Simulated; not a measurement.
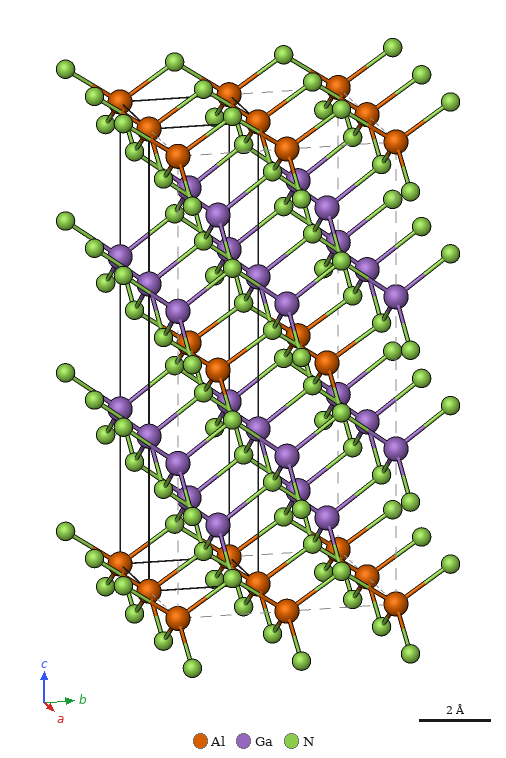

An orthographic ball-and-stick view of the structure, slightly off an axis. 2×2×1 cells are drawn; the solid outline is the conventional unit cell. Some atoms of the next cells are drawn as well.

AlGa2N3, space group I-4m2 (No. 119), a = 3.18 Å, b = 3.18 Å, c = 13.47 Å, α = 90.00°, β = 90.00°, γ = 90.00°.

Results below were computed with DFT PBE, scalar-relativistic, plane waves, PAW; the settings were a 420 eV plane-wave basis, k-points about 0.23 Å⁻¹ apart, Gaussian smearing of 0.02 eV, no spin polarisation.

### How large a gap does the method give, if there is one?

A semiconductor at this level, with a gap of 2.24 eV, direct.

The cell started as a structure type filled with these elements by a generator (whether the compound takes this form wasn't checked). Earlier steps of the study, as a rule a relaxation of our own, may have changed the cell and positions, so they can lie some per cent off the listed ones. It was the input of a calculation with the program.

Timing: the run behind this (6 atoms in its input) took 13 s (wall time) on 4 threads of Arm Neoverse V2, with a peak memory of 0.5 GiB. The command was `dft run input.yaml --threads 4 --pin off --max-ram 8192MiB --backend cpu --events-out ev --progress --plain --runs-dir out`. The host was shared, and the program was a development build.
